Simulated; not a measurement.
# Run report: CH6ClFGe, geometry relaxation (part 2 of 2)

CH6ClFGe; RKS PBE0-D4/def2-TZVP. The geometry is a transition state displaced along its imaginary mode. The reaction was set up to form Ge1–F7 and Cl2–H6 and to break Ge1–Cl2 and H6–F7 (atoms counted from 1 in the order of the input); sticks are drawn by distance alone.

Geometry of the input (Å):
```
Ge -0.7021  0.3653  -0.2401
Cl 1.1613  -1.2447  -1.7787
H  -1.5647  -0.6246  -1.1809
H  -1.4583  1.6990  0.0054
C  0.1271  -0.3393  1.3407
H  1.0790  0.1889  -1.7808
F  0.4354  1.2890  -1.2377
H  -0.4866  -0.0775  2.2178
H  0.2865  -1.4207  1.2417
H  1.1225  0.1646  1.4125
```

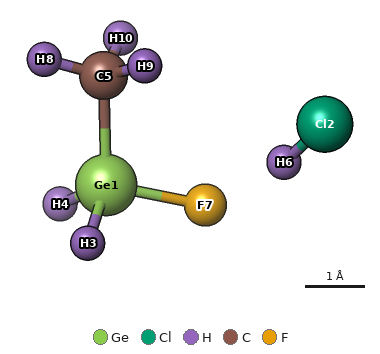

The geometry at step 17 of the log (ball-and-stick view, seen at a tilt; atoms are numbered from 1 in the order of the input).

Trajectory as extended XYZ, continued
```
10
Properties=species:S:1:pos:R:3:forces:R:3 step=7 energy=-72880.92958
Ge   -0.8976    0.5763   -0.1245    0.0174   0.0005  -0.0011
Cl    1.7308   -1.4640   -2.1130    0.1066  -0.2660  -0.0461
H    -1.7596   -0.3724   -0.9674   -0.0130  -0.0010   0.0214
H    -1.6515    1.8530    0.2713    0.0017   0.0180   0.0010
C     0.0806   -0.2558    1.3207    0.0128   0.0136  -0.0170
H     1.3202   -0.2606   -1.9239   -0.0907   0.2462   0.0419
F     0.3476    1.1434   -1.2487   -0.0139   0.0174  -0.0192
H    -0.5282   -0.2993    2.2249   -0.0066  -0.0221  -0.0069
H     0.3863   -1.2624    1.0365    0.0112   0.0052   0.0094
H     0.9712    0.3418    1.5240   -0.0255  -0.0119   0.0167
10
Properties=species:S:1:pos:R:3:forces:R:3 step=8 energy=-72880.93417
Ge   -0.8958    0.5841   -0.1210   -0.0619  -0.0618   0.0731
Cl    1.7820   -1.4560   -2.0895    0.0227   0.0089  -0.0354
H    -1.8227   -0.3576   -0.9025    0.0008   0.0204   0.0090
H    -1.5877    1.8988    0.2658    0.0066   0.0085  -0.0098
C     0.0789   -0.2557    1.3212    0.0264   0.0002   0.0037
H     1.3113   -0.2523   -1.9718    0.0153  -0.0956   0.0373
F     0.3267    1.0763   -1.2995    0.0137   0.1106  -0.0608
H    -0.5654   -0.3739    2.1946    0.0008   0.0025  -0.0104
H     0.4428   -1.2351    1.0096    0.0087   0.0241  -0.0134
H     0.9301    0.3714    1.5929   -0.0331  -0.0177   0.0065
10
Properties=species:S:1:pos:R:3:forces:R:3 step=9 energy=-72880.93383 accepted=F
Ge   -0.9126    0.5872   -0.1047    0.1273   0.3941  -0.2512
Cl    1.8388   -1.4805   -2.1049    0.0374  -0.0837   0.0090
H    -1.8949   -0.3071   -0.8604   -0.0356  -0.1286   0.0024
H    -1.5450    1.9376    0.2570   -0.0444  -0.0200   0.1047
C     0.0952   -0.2526    1.3041   -0.1156  -0.0602   0.0951
H     1.3056   -0.3219   -1.8951   -0.0355   0.1009  -0.0209
F     0.2724    1.0715   -1.3390   -0.0302  -0.1447   0.0813
H    -0.5794   -0.4643    2.1372    0.0428  -0.0983  -0.0084
H     0.5395   -1.1783    0.9410   -0.0001  -0.0427   0.0361
H     0.8804    0.4084    1.6647    0.0540   0.0833  -0.0481
10
Properties=species:S:1:pos:R:3:forces:R:3 step=10 energy=-72880.94156
Ge   -0.9074    0.5995   -0.1125    0.0105   0.0197  -0.0171
Cl    1.8370   -1.4798   -2.1058   -0.0087   0.0282  -0.0013
H    -1.8587   -0.3350   -0.8715   -0.0096   0.0135  -0.0018
H    -1.5739    1.9248    0.2839   -0.0002  -0.0061  -0.0080
C     0.0800   -0.2514    1.3122    0.0332  -0.0143   0.0475
H     1.3158   -0.3030   -1.9530    0.0148  -0.0367   0.0106
F     0.2982    1.0773   -1.3196   -0.0238  -0.0132   0.0113
H    -0.5772   -0.4227    2.1689    0.0310  -0.0140  -0.0432
H     0.4851   -1.2058    0.9711   -0.0127   0.0528   0.0159
H     0.9012    0.3961    1.6262   -0.0345  -0.0298  -0.0139
10
Properties=species:S:1:pos:R:3:forces:R:3 step=11 energy=-72880.94419
Ge   -0.9161    0.6105   -0.1062    0.0022   0.0434  -0.0587
Cl    1.8724   -1.4921   -2.0947   -0.0167   0.0405   0.0094
H    -1.9066   -0.3064   -0.8380    0.0078   0.0047   0.0130
H    -1.5490    1.9535    0.2875    0.0082  -0.0144   0.0029
C     0.0849   -0.2494    1.3031   -0.0117  -0.0099   0.0817
H     1.3209   -0.3297   -1.9378    0.0154  -0.0370  -0.0028
F     0.2710    1.0510   -1.3461   -0.0198  -0.0250   0.0279
H    -0.5841   -0.4858    2.1362    0.0585  -0.0090  -0.0624
H     0.5374   -1.1702    0.9313   -0.0136   0.0369   0.0175
H     0.8692    0.4185    1.6646   -0.0303  -0.0303  -0.0285
10
Properties=species:S:1:pos:R:3:forces:R:3 step=12 energy=-72880.94534
Ge   -0.9249    0.6207   -0.1037    0.0132   0.0371  -0.0482
Cl    1.9055   -1.4956   -2.0604   -0.0260   0.0433   0.0080
H    -1.9423   -0.2861   -0.8112    0.0091   0.0127   0.0089
H    -1.5266    1.9770    0.2939    0.0025  -0.0203  -0.0029
C     0.0878   -0.2498    1.2909   -0.0083  -0.0209   0.0374
H     1.3130   -0.3504   -1.9264    0.0270  -0.0336  -0.0036
F     0.2495    1.0330   -1.3654   -0.0278  -0.0291   0.0264
H    -0.5803   -0.5340    2.1079    0.0332  -0.0093  -0.0295
H     0.5711   -1.1444    0.8939   -0.0173   0.0396   0.0222
H     0.8473    0.4295    1.6803   -0.0055  -0.0193  -0.0186
10
Properties=species:S:1:pos:R:3:forces:R:3 step=13 energy=-72880.94570
Ge   -0.9308    0.6264   -0.1032   -0.0031  -0.0043  -0.0302
Cl    1.9101   -1.5005   -2.0440   -0.0098   0.0349   0.0101
H    -1.9657   -0.2728   -0.7946    0.0101   0.0087   0.0046
H    -1.5185    1.9883    0.2940    0.0107  -0.0058  -0.0024
C     0.0892   -0.2505    1.2835   -0.0091   0.0070   0.0102
H     1.3285   -0.3504   -1.9059    0.0087  -0.0348  -0.0128
F     0.2351    1.0167   -1.3790   -0.0200  -0.0048   0.0316
H    -0.5731   -0.5615    2.0944    0.0117   0.0043  -0.0136
H     0.5867   -1.1295    0.8721   -0.0019   0.0075   0.0038
H     0.8384    0.4338    1.6827    0.0027  -0.0126  -0.0012
10
Properties=species:S:1:pos:R:3:forces:R:3 step=14 energy=-72880.94598
Ge   -0.9353    0.6280   -0.1022    0.0124  -0.0006  -0.0128
Cl    1.9325   -1.4918   -2.0164   -0.0082   0.0187  -0.0015
H    -1.9793   -0.2633   -0.7886    0.0023  -0.0030   0.0037
H    -1.5113    1.9938    0.2963    0.0033   0.0036   0.0019
C     0.0895   -0.2529    1.2787   -0.0130   0.0098  -0.0021
H     1.3197   -0.3550   -1.9126    0.0130  -0.0197   0.0021
F     0.2254    1.0102   -1.3847   -0.0171  -0.0019   0.0147
H    -0.5677   -0.5664    2.0921   -0.0007   0.0060  -0.0013
H     0.5834   -1.1308    0.8621    0.0074  -0.0097  -0.0047
H     0.8430    0.4280    1.6752    0.0007  -0.0032   0.0000
10
Properties=species:S:1:pos:R:3:forces:R:3 step=15 energy=-72880.94615
Ge   -0.9396    0.6287   -0.1013    0.0049  -0.0001  -0.0050
Cl    1.9536   -1.4826   -2.0155    0.0091  -0.0143  -0.0017
H    -1.9901   -0.2621   -0.7779   -0.0048   0.0026   0.0000
H    -1.5054    1.9982    0.2995   -0.0023  -0.0013   0.0004
C     0.0877   -0.2547    1.2748    0.0073  -0.0033   0.0093
H     1.3268   -0.3555   -1.9089   -0.0063   0.0158   0.0020
F     0.2141    1.0039   -1.3902    0.0024   0.0010  -0.0090
H    -0.5691   -0.5543    2.0935    0.0031  -0.0054   0.0084
H     0.5707   -1.1412    0.8621   -0.0093   0.0039  -0.0018
H     0.8513    0.4195    1.6636   -0.0040   0.0011  -0.0027
10
Properties=species:S:1:pos:R:3:forces:R:3 step=16 energy=-72880.94630
Ge   -0.9444    0.6299   -0.1004   -0.0096   0.0041   0.0058
Cl    1.9800   -1.4731   -2.0072    0.0088  -0.0150  -0.0007
H    -2.0083   -0.2542   -0.7650   -0.0011   0.0009  -0.0020
H    -1.4975    2.0042    0.3018   -0.0010   0.0006  -0.0011
C     0.0859   -0.2570    1.2712    0.0159  -0.0102   0.0023
H     1.3330   -0.3570   -1.9061   -0.0075   0.0182   0.0013
F     0.2008    0.9933   -1.3996    0.0072  -0.0021  -0.0104
H    -0.5667   -0.5509    2.0954    0.0007  -0.0030   0.0054
H     0.5600   -1.1475    0.8568   -0.0086   0.0040   0.0020
H     0.8571    0.4123    1.6530   -0.0048   0.0023  -0.0026
10
Properties=species:S:1:pos:R:3:forces:R:3 step=17 energy=-72880.94620 accepted=F
Ge   -0.9671    0.6360   -0.0948   -0.0307   0.0048  -0.0076
Cl    2.0873   -1.4321   -1.9641   -0.0639   0.0898   0.0081
H    -2.0826   -0.2222   -0.7125    0.0288   0.0218   0.0117
H    -1.4645    2.0322    0.3100    0.0089  -0.0193  -0.0113
C     0.0794   -0.2683    1.2539    0.0494  -0.0212   0.0036
H     1.3585   -0.3607   -1.8938    0.0537  -0.0757  -0.0036
F     0.1443    0.9471   -1.4372   -0.0013  -0.0161   0.0115
H    -0.5542   -0.5373    2.1020    0.0120   0.0077  -0.0184
H     0.5153   -1.1758    0.8318   -0.0194   0.0274   0.0201
H     0.8836    0.3811    1.6044   -0.0377  -0.0191  -0.0143
10
Properties=species:S:1:pos:R:3:forces:R:3 step=18 energy=-72880.94650
Ge   -0.9559    0.6323   -0.0974   -0.0109   0.0028  -0.0012
Cl    2.0313   -1.4522   -1.9840   -0.0147   0.0238   0.0019
H    -2.0448   -0.2382   -0.7403    0.0060   0.0043   0.0035
H    -1.4813    2.0178    0.3047    0.0026  -0.0046  -0.0012
C     0.0830   -0.2633    1.2628    0.0175  -0.0090   0.0020
H     1.3459   -0.3562   -1.8999    0.0125  -0.0193   0.0005
F     0.1734    0.9697   -1.4180    0.0032  -0.0046  -0.0007
H    -0.5593   -0.5434    2.1002    0.0043   0.0035  -0.0059
H     0.5366   -1.1629    0.8447   -0.0077   0.0094   0.0067
H     0.8712    0.3965    1.6272   -0.0126  -0.0061  -0.0056
10
Properties=species:S:1:pos:R:3:forces:R:3 step=19 energy=-72880.94655
Ge   -0.9609    0.6329   -0.0966   -0.0134   0.0039  -0.0021
Cl    2.0554   -1.4406   -1.9740   -0.0187   0.0288   0.0028
H    -2.0615   -0.2316   -0.7283    0.0099   0.0074   0.0040
H    -1.4733    2.0231    0.3067    0.0035  -0.0072  -0.0035
C     0.0816   -0.2664    1.2582    0.0231  -0.0132   0.0058
H     1.3519   -0.3555   -1.8954    0.0153  -0.0236  -0.0005
F     0.1604    0.9589   -1.4268    0.0013  -0.0059   0.0016
H    -0.5564   -0.5366    2.1024    0.0088   0.0035  -0.0109
H     0.5238   -1.1722    0.8405   -0.0113   0.0174   0.0113
H     0.8791    0.3879    1.6132   -0.0185  -0.0110  -0.0085
10
Properties=species:S:1:pos:R:3:forces:R:3 step=20 energy=-72880.94661
Ge   -0.9638    0.6329   -0.0964   -0.0119   0.0022  -0.0063
Cl    2.0662   -1.4331   -1.9671    0.0015   0.0003   0.0013
H    -2.0709   -0.2278   -0.7221    0.0102   0.0072   0.0047
H    -1.4688    2.0258    0.3069    0.0040  -0.0069  -0.0028
C     0.0812   -0.2686    1.2553    0.0198  -0.0111   0.0075
H     1.3567   -0.3532   -1.8901   -0.0041   0.0021  -0.0005
F     0.1529    0.9521   -1.4322   -0.0011  -0.0034   0.0061
H    -0.5535   -0.5322    2.1041    0.0097   0.0041  -0.0128
H     0.5157   -1.1783    0.8382   -0.0102   0.0182   0.0109
H     0.8843    0.3825    1.6033   -0.0179  -0.0126  -0.0082
10
Properties=species:S:1:pos:R:3:forces:R:3 step=21 energy=-72880.94664
Ge   -0.9691    0.6334   -0.0955    0.0007   0.0018  -0.0062
Cl    2.0943   -1.4155   -1.9474    0.0016  -0.0063  -0.0027
H    -2.0875   -0.2196   -0.7111    0.0070   0.0052   0.0035
H    -1.4590    2.0312    0.3085    0.0015  -0.0052  -0.0019
C     0.0803   -0.2730    1.2497    0.0087  -0.0069   0.0101
H     1.3549   -0.3548   -1.8894   -0.0006   0.0087   0.0048
F     0.1402    0.9408   -1.4406   -0.0081  -0.0045   0.0048
H    -0.5482   -0.5246    2.1068    0.0097   0.0039  -0.0132
H     0.5005   -1.1897    0.8336   -0.0061   0.0161   0.0085
H     0.8936    0.3716    1.5853   -0.0145  -0.0129  -0.0075
10
Properties=species:S:1:pos:R:3:forces:R:3 step=22 energy=-72880.94669
Ge   -0.9733    0.6331   -0.0951    0.0102  -0.0009  -0.0063
Cl    2.1075   -1.4080   -1.9412   -0.0152   0.0230   0.0013
H    -2.0989   -0.2151   -0.7027   -0.0007   0.0013   0.0011
H    -1.4529    2.0344    0.3086   -0.0012  -0.0012   0.0000
C     0.0794   -0.2757    1.2458   -0.0008  -0.0001   0.0082
H     1.3631   -0.3495   -1.8804    0.0134  -0.0215  -0.0008
F     0.1299    0.9318   -1.4470   -0.0037  -0.0021   0.0048
H    -0.5442   -0.5183    2.1087    0.0065   0.0020  -0.0078
H     0.4897   -1.1972    0.8313   -0.0020   0.0070   0.0028
H     0.8998    0.3644    1.5719   -0.0066  -0.0074  -0.0032
10
Properties=species:S:1:pos:R:3:forces:R:3 step=23 energy=-72880.94671
Ge   -0.9731    0.6329   -0.0953    0.0046   0.0009  -0.0047
Cl    2.1095   -1.4056   -1.9406   -0.0031   0.0052   0.0005
H    -2.1002   -0.2142   -0.7017    0.0007  -0.0006  -0.0001
H    -1.4524    2.0342    0.3083    0.0009   0.0003  -0.0002
C     0.0792   -0.2761    1.2457    0.0001   0.0006   0.0041
H     1.3630   -0.3495   -1.8799    0.0028  -0.0048  -0.0006
F     0.1293    0.9306   -1.4482   -0.0052  -0.0019   0.0070
H    -0.5439   -0.5170    2.1093    0.0038   0.0018  -0.0062
H     0.4878   -1.1984    0.8317   -0.0005   0.0037   0.0021
H     0.9008    0.3631    1.5705   -0.0041  -0.0052  -0.0020
10
Properties=species:S:1:pos:R:3:forces:R:3 step=24 energy=-72880.94672
Ge   -0.9742    0.6330   -0.0951    0.0051   0.0003  -0.0043
Cl    2.1151   -1.4016   -1.9381    0.0011  -0.0013   0.0000
H    -2.1034   -0.2130   -0.6991   -0.0002   0.0005   0.0003
H    -1.4500    2.0355    0.3083   -0.0001  -0.0003  -0.0004
C     0.0788   -0.2769    1.2448   -0.0007   0.0013   0.0021
H     1.3634   -0.3493   -1.8791   -0.0007   0.0012  -0.0002
F     0.1265    0.9276   -1.4500   -0.0046  -0.0008   0.0052
H    -0.5431   -0.5149    2.1100    0.0018   0.0005  -0.0027
H     0.4842   -1.2008    0.8314    0.0000   0.0012   0.0008
H     0.9027    0.3604    1.5668   -0.0017  -0.0024  -0.0008
10
Properties=species:S:1:pos:R:3:forces:R:3 step=25 energy=-72880.94672
Ge   -0.9754    0.6330   -0.0949    0.0037   0.0006  -0.0035
Cl    2.1219   -1.3972   -1.9349    0.0004  -0.0007   0.0000
H    -2.1078   -0.2110   -0.6957   -0.0004  -0.0001   0.0002
H    -1.4473    2.0369    0.3082    0.0000   0.0000   0.0000
C     0.0784   -0.2780    1.2436   -0.0012   0.0015   0.0002
H     1.3645   -0.3488   -1.8779    0.0002   0.0003  -0.0002
F     0.1229    0.9240   -1.4524   -0.0035  -0.0004   0.0036
H    -0.5420   -0.5125    2.1107    0.0002  -0.0004  -0.0002
H     0.4799   -1.2037    0.8308    0.0004  -0.0006  -0.0001
H     0.9050    0.3573    1.5624    0.0001  -0.0003   0.0001
10
Properties=species:S:1:pos:R:3:forces:R:3 step=26 energy=-72880.94672
Ge   -0.9765    0.6330   -0.0948    0.0015   0.0004  -0.0017
Cl    2.1280   -1.3935   -1.9320   -0.0007   0.0008   0.0000
H    -2.1119   -0.2092   -0.6924   -0.0002   0.0002   0.0001
H    -1.4448    2.0382    0.3082    0.0000   0.0000  -0.0002
C     0.0779   -0.2788    1.2425   -0.0002   0.0007  -0.0007
H     1.3658   -0.3484   -1.8772    0.0013  -0.0013  -0.0002
F     0.1194    0.9208   -1.4546   -0.0020   0.0000   0.0017
H    -0.5411   -0.5108    2.1113   -0.0004  -0.0005   0.0006
H     0.4764   -1.2060    0.8301    0.0002  -0.0006  -0.0002
H     0.9069    0.3547    1.5587    0.0004   0.0003   0.0004
```

Key numbers

| quantity | value |
| --- | --- |
| outcome | converged |
| total energy | −72880.9468 eV |
| mean-field energy | −72880.8028 eV |
| dispersion energy | −0.1439 eV |
| SCF solution under orbital rotations | stable |
| largest force (length of the vector) at the end | 0.003 eV/Å |
| dipole moment | 3.64 D |
| wall time | 45 s (CPU time 5.3 min) |
| peak memory | 0.52 GiB |

Hardware: 8 threads of Arm Neoverse V1. The host was shared with other jobs. The program was a development build.
